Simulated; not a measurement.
Geometry relaxation of Ir (part 1 of 2)

- system: Ir (2 atoms in the cell)
- method: DFT, PBE, PAW with the program's default frozen-core files, scalar-relativistic, no spin polarisation

Its volume is 0.58 times that of the source entry. It belongs to a series of runs on one base structure; here: shape and atoms relaxed at 0.58 of the volume.

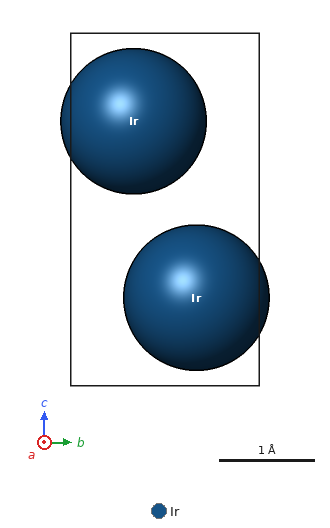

*The input geometry (spheres-only view of the cell of the calculation, along the a axis). An atom can appear more than once, as a periodic image.*

**The input**
```yaml
crystal:
  lattice:
    - [2.2919381076, 0.0, 0.0]
    - [-1.1459690538, 1.9848766251, 0.0]
    - [0.0, 0.0, 3.7139131318]
  atoms:
    - { symbol: Ir, position: [0.3333333333, 0.6666666667, 0.25] }
    - { symbol: Ir, position: [0.6666666667, 0.3333333333, 0.75] }
kpoints:
  mp_grid: { grid: [18, 18, 10] }
scf:
  occupations: { method: fermi_dirac, width: 0.05 }
hamiltonian:
  xc: pbe
  pseudopotentials: { kind: paw }
output:
  forces: true
  stress: true
  write_density: true
  write_potential: true
  elf: true
  volumetric_format: npy
relax:
  f_tol: 0.005
  max_steps: 30
  cell: { stress_tol: 0.38, fix: [volume] }
```

Run on 1 thread of Intel Xeon (Sapphire Rapids), 32 GiB of memory available, shared host.

Launched with:
```bash
dft run input.yaml --threads 1 --pin off --max-ram 2048MiB --backend cpu --events-out ev --progress --plain --runs-dir out
```

**Output**
```
Engine: dft, x86_64-unknown-linux-gnu
Pseudopotentials: kind: paw
Pseudopotential: Ir, paw, valence charge 17, recommended cutoff 420 eV (normal), Ir.paw
Functional definition: PBE
  parameter kappa = 0.804
  parameter beta = 0.06672455060314922
  exchange = pbe_x(kappa = kappa, mu = beta*pi^2/3)
  correlation = pbe_c(beta = beta)
Crystal: 2 atoms, lattice volume = 16.895 Å³
Basis set: ecut = 420 eV, 313 PW (Γ), exchange–correlation on 32×32×50 points (8 copies of the dense FFT grid, shifted against one another)
Bands: 21, of which v1, the nominal top of the filled ones, is band 17 counted from 1 (16 counted from 0)
Symmetry: 24 space group operations
Space group: P63/mmc (ITA 194), of the structure as read, at distance tolerance 2.6e-5 Å
k-points: 222 of 3240
Non-local potential: Ir, projectors of the file, l = 0: 3, l = 1: 2, l = 2: 2, l = 3: 1
PAW form: soft (Blöchl's): semilocal exchange-correlation on the pseudo side does not see the compensation charge
PAW one-centre angular grid: Ir, 590 points (default); XC on 64 Gauss nodes
Initial density: superposition of atomic densities (neutral atoms: chi_scale 0, normalization atom), corrected by the library's trained network
Initial wavefunctions: pseudopotential atomic-orbital guess
Functional: x = pbe(κ = 0.804, μ = 0.2195149727645171), c = pbe(β = 0.06672455060314922)
SCF iter   1: F=—  HF=-23854.618595 eV  |F-HF|=—  |Δ(HF+E_count)|=         —  Δρ=4.66e-2  dr2=2.03e-1  ethr=1.77e-3  ⟨swp⟩=5.7  Hψ=22718  notcnv=0
preconditioner: auto → none  [metal: Δε(μ)=0.019 eV  Ē_g=14.645 eV  σ=0.050 eV  W_gap=0.09  n_scr=2 (ndim 8)  ℏωp=38.3 eV  f_vac=0.000  D(μ)=1.11/eV (n_scr^D=10)  sad-step TF]
SCF iter   2: F=—  HF=-23854.537109 eV  |F-HF|=—  |Δ(HF+E_count)|=   8.15e-2  Δρ=2.56e-2  dr2=6.21e-2  ethr=5.96e-4  ⟨swp⟩=2.0  Hψ=7230  notcnv=0  defer=28
SCF iter   3: F=—  HF=-23854.507411 eV  |F-HF|=—  |Δ(HF+E_count)|=   2.97e-2  Δρ=1.42e-3  dr2=1.00e-4  ethr=1.83e-4  ⟨swp⟩=2.7  Hψ=8981  notcnv=0  defer=28
SCF iter   4: F=—  HF=-23854.507482 eV  |F-HF|=—  |Δ(HF+E_count)|=   7.10e-5  Δρ=3.07e-4  dr2=8.63e-6  ethr=2.94e-7  ⟨swp⟩=2.0  Hψ=8436  notcnv=0  defer=28
SCF iter   5: F=—  HF=-23854.507483 eV  |F-HF|=—  |Δ(HF+E_count)|=   8.58e-7  Δρ=2.65e-5  dr2=2.94e-8  ethr=2.54e-8  ⟨swp⟩=2.0  Hψ=7765  notcnv=0  defer=28
SCF iter   6: F=-23854.507483 eV  HF=-23854.507483 eV  |F-HF|=2.55e-11  |Δ(HF+E_count)|=   4.23e-9  Δρ=5.08e-6  dr2=1.07e-9  ethr=8.64e-11  ⟨swp⟩=6.0  Hψ=28014  notcnv=0
SCF 1 converged in 6 iterations: F = -23854.507483 eV  dr2 = 1.07e-9
  greatest PAW one-centre occupation: 1.012 electrons in one spin orbital (limit 2), on the Ir atom at site 1 (counted from 0), in its partial waves of l = 1
relax step   1: F+E_penalty+E_count = -23854.50748292 eV  Δ(F+E_penalty+E_count) = +0.000e0 eV  max|allowed force component| = 1.110e-16 eV/Å  Δτ_max = 0.0000 Å  P = +700.121 GPa  Ω = 16.895 Å³  fix = [volume]  reactions: volume +700.121 GPa  (6 SCF iters, accepted)
Initial density: handed on by an earlier stage of this run
Initial wavefunctions: those handed on with the density
iter 1 solved again at ethr=2.95e-7 eV; its pass at ethr=3.10e-3 eV (dr2=1.00e-4 eV) is discarded
SCF iter   1: F=—  HF=-23854.511492 eV  |F-HF|=—  |Δ(HF+E_count)|=         —  Δρ=1.41e-3  dr2=8.79e-5  ethr=2.95e-7  ⟨swp⟩=2.5  Hψ=27478  notcnv=0
preconditioner: auto → none  [metal: Δε(μ)=0.012 eV  Ē_g=14.604 eV  σ=0.050 eV  W_gap=0.06  n_scr=2 (ndim 8)  ℏωp=38.3 eV  f_vac=0.000  D(μ)=0.93/eV (n_scr^D=2)]
SCF iter   2: F=—  HF=-23854.511482 eV  |F-HF|=—  |Δ(HF+E_count)|=   1.00e-5  Δρ=6.68e-4  dr2=1.49e-5  ethr=2.59e-7  ⟨swp⟩=1.6  Hψ=5635  notcnv=0
iter 3 did not close the SCF: its close was put off for the readings that it lacked (scf_convergence_deferred on its scf_iter line)
SCF iter   3: F=-23854.511482 eV  HF=-23854.511482 eV  |F-HF|=2.95e-8  |Δ(HF+E_count)|=   3.84e-7  Δρ=6.09e-5  dr2=1.07e-7  ethr=4.37e-8  ⟨swp⟩=2.1  Hψ=6796  notcnv=0
iter 4 did not close the SCF: its close was put off for the readings that it lacked (scf_convergence_deferred on its scf_iter line)
SCF iter   4: F=-23854.511482 eV  HF=-23854.511482 eV  |F-HF|=3.53e-10  |Δ(HF+E_count)|=   5.19e-8  Δρ=7.97e-6  dr2=2.38e-9  ethr=3.13e-10  ⟨swp⟩=2.4  Hψ=8343  notcnv=0
iter 5 did not close the SCF: its close was put off for the readings that it lacked (scf_convergence_deferred on its scf_iter line)
SCF iter   5: F=-23854.511482 eV  HF=-23854.511482 eV  |F-HF|=7.28e-12  |Δ(HF+E_count)|=  1.35e-10  Δρ=1.59e-6  dr2=7.56e-11  ethr=6.99e-12  ⟨swp⟩=2.5  Hψ=7956  notcnv=0
SCF iter   6: F=-23854.511482 eV  HF=-23854.511482 eV  |F-HF|=0.00e0  |Δ(HF+E_count)|=  7.28e-12  Δρ=9.88e-8  dr2=4.34e-13  ethr=1.00e-12  ⟨swp⟩=4.9  Hψ=20815  notcnv=0
SCF 2 converged in 6 iterations: F = -23854.511482 eV  dr2 = 4.34e-13
relax step   2: F+E_penalty+E_count = -23854.51148243 eV  Δ(F+E_penalty+E_count) = -4.000e-3 eV  max|allowed force component| = 2.220e-16 eV/Å  Δτ_max = 0.0000 Å  P = +699.865 GPa  Ω = 16.895 Å³  energy of the carried Pulay correction = -4.791e-6 eV  fix = [volume]  reactions: volume +699.865 GPa  (6 SCF iters, dr2 threshold 2.00e-7 eV, accepted)
iter 1 solved again at ethr=2.74e-8 eV; its pass at ethr=3.10e-3 eV (dr2=9.32e-6 eV) is discarded
SCF iter   1: F=—  HF=-23854.512665 eV  |F-HF|=—  |Δ(HF+E_count)|=         —  Δρ=4.54e-4  dr2=9.39e-6  ethr=2.74e-8  ⟨swp⟩=3.2  Hψ=26392  notcnv=0
preconditioner: auto → none  [metal: Δε(μ)=0.017 eV  Ē_g=14.607 eV  σ=0.050 eV  W_gap=0.08  n_scr=2 (ndim 8)  ℏωp=38.3 eV  f_vac=0.000  D(μ)=0.97/eV (n_scr^D=8)]
SCF iter   2: F=—  HF=-23854.512666 eV  |F-HF|=—  |Δ(HF+E_count)|=   7.97e-7  Δρ=2.15e-4  dr2=1.57e-6  ethr=2.74e-8  ⟨swp⟩=1.5  Hψ=5576  notcnv=0
iter 3 did not close the SCF: its close was put off for the readings that it lacked (scf_convergence_deferred on its scf_iter line)
SCF iter   3: F=-23854.512666 eV  HF=-23854.512666 eV  |F-HF|=4.07e-9  |Δ(HF+E_count)|=   5.81e-8  Δρ=2.01e-5  dr2=1.10e-8  ethr=4.60e-9  ⟨swp⟩=2.3  Hψ=6817  notcnv=0
iter 4 did not close the SCF: its close was put off for the readings that it lacked (scf_convergence_deferred on its scf_iter line)
SCF iter   4: F=-23854.512666 eV  HF=-23854.512666 eV  |F-HF|=5.82e-11  |Δ(HF+E_count)|=   6.20e-9  Δρ=2.48e-6  dr2=2.44e-10  ethr=3.23e-11  ⟨swp⟩=2.4  Hψ=8483  notcnv=0
iter 5 did not close the SCF: its close was put off for the readings that it lacked (scf_convergence_deferred on its scf_iter line)
SCF iter   5: F=-23854.512666 eV  HF=-23854.512666 eV  |F-HF|=1.82e-11  |Δ(HF+E_count)|=  3.64e-12  Δρ=5.04e-7  dr2=7.95e-12  ethr=1.00e-12  ⟨swp⟩=2.2  Hψ=7177  notcnv=0
SCF iter   6: F=-23854.512666 eV  HF=-23854.512666 eV  |F-HF|=1.46e-11  |Δ(HF+E_count)|=  1.46e-11  Δρ=3.83e-8  dr2=5.59e-14  ethr=1.00e-12  ⟨swp⟩=4.1  Hψ=19647  notcnv=0
SCF 3 converged in 6 iterations: F = -23854.512666 eV  dr2 = 5.59e-14
relax step   3: F+E_penalty+E_count = -23854.51266585 eV  Δ(F+E_penalty+E_count) = -1.183e-3 eV  max|allowed force component| = 1.573e-16 eV/Å  Δτ_max = 0.0000 Å  P = +699.901 GPa  Ω = 16.895 Å³  energy of the carried Pulay correction = -3.222e-6 eV  fix = [volume]  reactions: volume +699.901 GPa  (6 SCF iters, dr2 threshold 2.00e-7 eV, accepted)
Initial wavefunctions: pseudopotential atomic-orbital guess (no wavefunctions were taken with the density)
iter 1 solved again at ethr=4.20e-9 eV; its pass at ethr=3.10e-3 eV (dr2=1.43e-6 eV) is discarded
SCF iter   1: F=—  HF=-23854.512663 eV  |F-HF|=—  |Δ(HF+E_count)|=         —  Δρ=1.75e-4  dr2=1.20e-7  ethr=4.20e-9  ⟨swp⟩=4.2  Hψ=36400  notcnv=0
SCF iter   2: F=—  HF=-23854.512667 eV  |F-HF|=—  |Δ(HF+E_count)|=   4.03e-6  Δρ=8.71e-5  dr2=2.91e-8  ethr=3.54e-10  ⟨swp⟩=1.4  Hψ=4800  notcnv=0
iter 3 did not close the SCF: its close was put off for the readings that it lacked (scf_convergence_deferred on its scf_iter line)
SCF iter   3: F=-23854.512668 eV  HF=-23854.512668 eV  |F-HF|=1.53e-10  |Δ(HF+E_count)|=   8.35e-7  Δρ=1.27e-6  dr2=2.12e-11  ethr=8.55e-11  ⟨swp⟩=1.1  Hψ=4684  notcnv=0
iter 4 did not close the SCF: its close was put off for the readings that it lacked (scf_convergence_deferred on its scf_iter line)
SCF iter   4: F=-23854.512668 eV  HF=-23854.512668 eV  |F-HF|=3.64e-12  |Δ(HF+E_count)|=  1.53e-10  Δρ=1.71e-7  dr2=9.28e-13  ethr=1.00e-12  ⟨swp⟩=2.0  Hψ=5754  notcnv=0
iter 5 did not close the SCF: its close was put off for the readings that it lacked (scf_convergence_deferred on its scf_iter line)
SCF iter   5: F=-23854.512668 eV  HF=-23854.512668 eV  |F-HF|=0.00e0  |Δ(HF+E_count)|=  7.28e-12  Δρ=2.69e-8  dr2=4.32e-14  ethr=1.00e-12  ⟨swp⟩=1.0  Hψ=4662  notcnv=0
iter 6 did not close the SCF: its close was put off for the readings that it lacked (scf_convergence_deferred on its scf_iter line)
SCF iter   6: F=-23854.512668 eV  HF=-23854.512668 eV  |F-HF|=1.09e-11  |Δ(HF+E_count)|=  3.64e-12  Δρ=4.53e-9  dr2=1.39e-15  ethr=1.00e-12  ⟨swp⟩=1.0  Hψ=4662  notcnv=0
SCF iter   7: F=-23854.512668 eV  HF=-23854.512668 eV  |F-HF|=3.64e-12  |Δ(HF+E_count)|=  1.09e-11  Δρ=1.51e-9  dr2=7.97e-17  ethr=1.00e-12  ⟨swp⟩=3.1  Hψ=14587  notcnv=0
SCF 4 converged in 7 iterations: F = -23854.512668 eV  dr2 = 7.97e-17
relax step   4: F+E_penalty+E_count = -23854.51266768 eV  Δ(F+E_penalty+E_count) = -1.828e-6 eV  max|allowed force component| = 1.480e-16 eV/Å  Δτ_max = 0.0000 Å  P = +699.901 GPa  Ω = 16.895 Å³  fix = [volume]  reactions: volume +699.901 GPa  stress off target by 1.09e-1 GPa on what of the cell is left free  SCF on the basis re-selected at this cell (its energy is not comparable with the rows above)  (7 SCF iters)
```

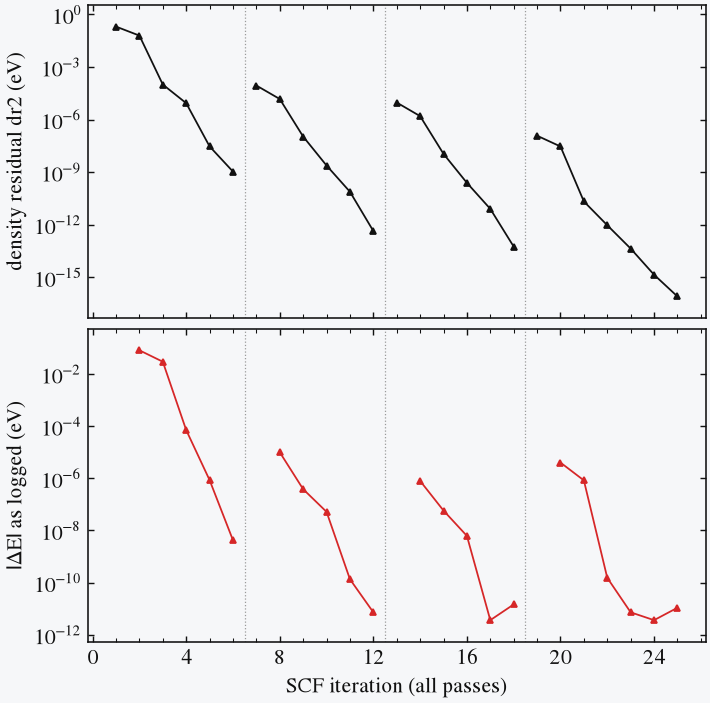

*Convergence of the self-consistent field: density residual dr2 and size of the energy change against the SCF iteration. The dotted lines part the SCF passes of the relaxation: geometry steps, rejected trials and re-solves on a re-selected basis.*

The passes take 6, 6, 6 and 7 iterations.

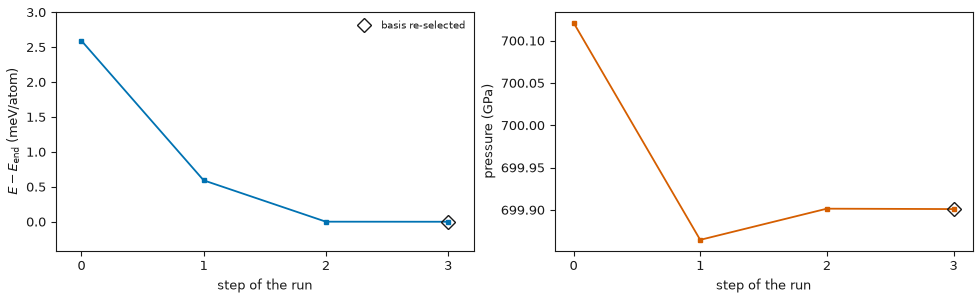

*Progress of the relaxation, step by step (the first geometry is step 0 here and step 1 in the log).*

Time and hardware: the run behind this (2 atoms in its input) took 10 s on one thread of Intel Xeon Platinum 8488C (Sapphire Rapids). The machine was shared, so the time is rough. The program was a development build.
